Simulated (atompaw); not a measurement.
## Pseudopotential generation, with input and output: Pd

- system: palladium (Pd, Z = 46), core [Ar] 3d10, reference valence 4s2 4p6 4d10 5s0 5p0, valence charge 18.
- method: PAW (atompaw) potential, LDA (PW92), scalar-relativistic, made with atompaw 4.2.0.5

## Input
```
Pd 46
LDA-PW scalarrelativistic loggrid 1500 logderivrange -8 5 326
5 5 4 0 0 0
5 0 0
5 1 0
0 0 0
c
c
c
v
v
c
c
v
v
c
v
2
2.40 2.20 1.70 1.85
n
n
y
0.75
n
bloechl besselshape
3 0 troulliermartins
```

The lines that ask for output files, and the closing END, are left off the end of the input.

Hardware: 1 CPU thread, shared host.

Launched with:
```bash
atompaw < Pd.input > Pd.log
```

## The program's output
```
 Completed calculations for Pd (AE)

 Exchange-correlation type: LDA, Perdew-Wang correlation

 Radial integration grid is logarithmic
 r0 =   1.8796965E-04 h =   8.6466038E-03   n =      1500 rmax =   8.0000000E+01

 Scalar relativistic calculation

 AEatom converged in  34 iterations
   nz     =  46.00
   delta  =       3.952471929171E-15

 All Electron Orbital energies:
  n  l      occupancy      energy
  1  0      2.0000000E+00 -1.7739460E+03
  2  0      2.0000000E+00 -2.5906233E+02
  3  0      2.0000000E+00 -4.6668679E+01
  4  0      2.0000000E+00 -6.2793657E+00
  5  0      0.0000000E+00 -2.6540488E-01
  2  1      6.0000000E+00 -2.3242044E+02
  3  1      6.0000000E+00 -3.7911381E+01
  4  1      6.0000000E+00 -3.7749569E+00
  5  1      0.0000000E+00 -2.6163929E-02
  3  2      1.0000000E+01 -2.3956550E+01
  4  2      1.0000000E+01 -3.1668885E-01

 Total energy
   Total                    :   -10082.26589041905208

 ---
 Completed calculations for Pd (SC)

 Exchange-correlation type: LDA, Perdew-Wang correlation

 Radial integration grid is logarithmic
 r0 =   1.8796965E-04 h =   8.6466038E-03   n =      1500 rmax =   8.0000000E+01

 Scalar relativistic calculation

 SCatom converged in   5 iterations
   nz     =  46.00
   delta  =       8.546678739950E-19

 Valence Electron Orbital energies:
  n  l      occupancy      energy
   4  0      2.0000000E+00 -6.2793657E+00
   5  0      0.0000000E+00 -2.6540488E-01
   4  1      6.0000000E+00 -3.7749569E+00
   5  1      0.0000000E+00 -2.6163927E-02
   4  2      1.0000000E+01 -3.1668884E-01

 Total energy
   Total                    :   -10082.26589040095132
   Valence                  :     -502.14125841916234

 PAW parameters:
       lmax =            2
         rc =    2.4110841515075010
        irc =         1095
   rc_shape =    2.2113505182190889
    rc_vloc =    1.7060489413771429
    rc_core =    1.8601465975379832
   Vloc: Norm-conserving Troullier-Martins with l= 3;e=   0.0000E+00
   Projector type: Bloechl + Gram-Schmidt ortho.
   Bessel compensation charge shape zeroed at   2.2114E+00

 Number of basis functions     6
 No.   n  nodes  l      Energy         Cp coeff         Occ
  1    4    3    0   -0.6279366E+01 -0.1326909E+02  0.2000000E+01
  2    5    4    0   -0.2654049E+00 -0.1131906E+02  0.0000000E+00
  3    4    2    1   -0.3774957E+01 -0.7599607E+01  0.6000000E+01
  4    5    3    1   -0.2616393E-01 -0.8479327E+01  0.0000000E+00
  5    4    1    2   -0.3166888E+00 -0.3009094E+01  0.1000000E+02
  6  999    2    2    0.7500000E+00 -0.3509240E+01  0.0000000E+00

 Eigenvalues of overlap operator (in the basis of projectors):
    1        2.20984219E-02
    2        1.14440894E-01
    3        1.61850532E-01
    4        1.06847144E+00
    5        8.49478033E+00
    6        4.32301806E+01

 Orbital leakage outside PAW augmentation regions
   orb  is_core?  %out_of_sphere
   1 0    T           0.00
   2 0    T           0.00
   3 0    T           0.00
   4 0    F           0.09
   5 0    F          74.88
   2 1    T           0.00
   3 1    T           0.00
   4 1    F           0.47
   5 1    F          95.00
   3 2    T           0.00
   4 2    F          13.88

 Summary of PAW energies
   Total valence energy     :   -502.14126287426683
   Smooth energy            :   -480.78183995873445
   One center               :    -21.35942291553239
   Smooth kinetic           :    259.46416776974274
   Vloc energy              :   -678.79709179708755
   Smooth exch-corr         :    -98.32037032221204
   One-center xc            :   -179.87548442474571

  Detected negative values for pseudo core + nhat
    which may cause trouble
  Please try reducing rc_core and or adjusting compensation charge shape
```

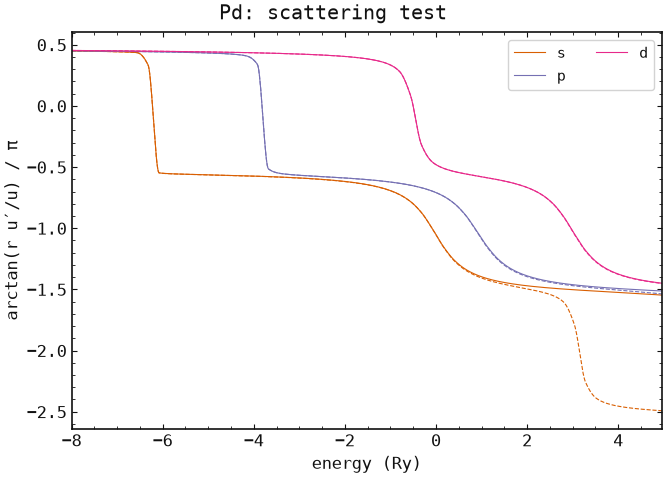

Figure 1. Unwrapped phase arctan(r u′/u) in units of π against energy, all-electron (solid) and pseudo (dashed); the pseudo phase is matched to the all-electron one at the reference energy. Here u = r R(r). A near-vertical step is a level narrower than the spacing of the points behind the curves.

- Range over which the phases agree within 0.05 rad: s: up to about 1.5 Ry; p: up to about 4.4 Ry; d: over the whole range drawn.
- Ghost states: Going away from the reference energies, the phases part by more than π/2 in: s at about 3.2 Ry (above its reference energy, pseudo phase lower). Such a step is either a state that only one of the two atoms has or an ordinary level shifted in energy. The separate test gives: no ghost state below the valence levels in the s, p, d, f channels.
- First channel to depart above its reference energy: the s channel: its phase error passes 0.05 rad 1.8 Ry above its reference energy, against 4.4 Ry for p.

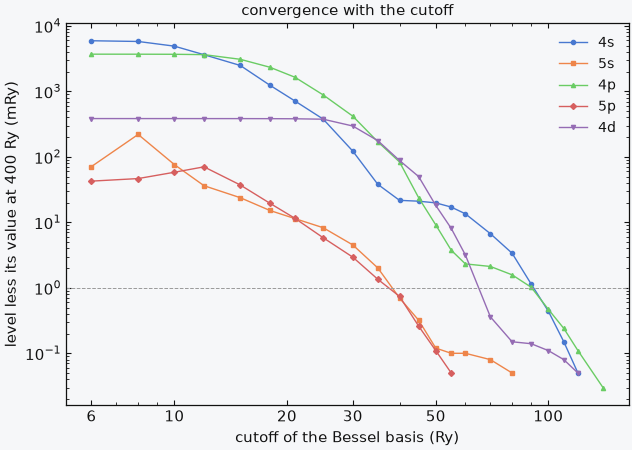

Figure 2. The pseudo-atom Hamiltonian at the reference potential is diagonalised in spherical Bessel functions (20 bohr box) up to the cutoff. Curves: distance of each valence level from its value at 400 Ry.

- Cutoffs from which each level stays within 1 mRy: 4s: 100 Ry; 5s: 40 Ry; 4p: 100 Ry; 5p: 40 Ry; 4d: 70 Ry.
- Cutoffs for 10 and 1 mRy in the occupation-weighted sum of levels: 90 Ry and 140 Ry, on the ladder of cutoffs that was run.

## Results in brief

- outcome: generated
- cutoffs needed: 90 Ry and 140 Ry (the cutoffs, on a coarse ladder, from which the occupation-weighted sum of valence levels, in a spherical-Bessel basis at the reference potential, stays within 10 and 1 mRy of its value at 400 Ry); ghost states and empty shells don't enter this sum
- ghost test: no ghost state below the valence levels in the s, p, d, f channels (spherical-Bessel basis up to 400 Ry, 20 bohr box)
- lowest eigenvalue of the overlap operator S in a Bessel basis (separate test): 0.15 (s channel)
- overlap eigenvalues printed by atompaw (projector basis): 0.0221, 0.114, 0.162, 1.07, 8.49, 43.2
- warning: the pseudo core plus compensation charge is negative at some radii, so no UPF file was written
- share of each valence orbital outside the PAW sphere: 4s 0 %, 5s 75 %, 4p 0 %, 5p 95 %, 4d 14 %
- range over which the phases arctan(r u′/u) at the test radius agree within 0.05 rad (a looser test near the poles than one of phase shifts): s: up to about 1.5 Ry; p: up to about 4.4 Ry; d: over the whole range computed
- valence energy, all-electron and PAW: −502.1413 and −502.1413 Ry
- wall time: 4.9 s

## Remarks

The scattering phases part by more than π/2 and stay apart in s from about 3.2 Ry: a level there is either far displaced or one that only the pseudo-atom has.
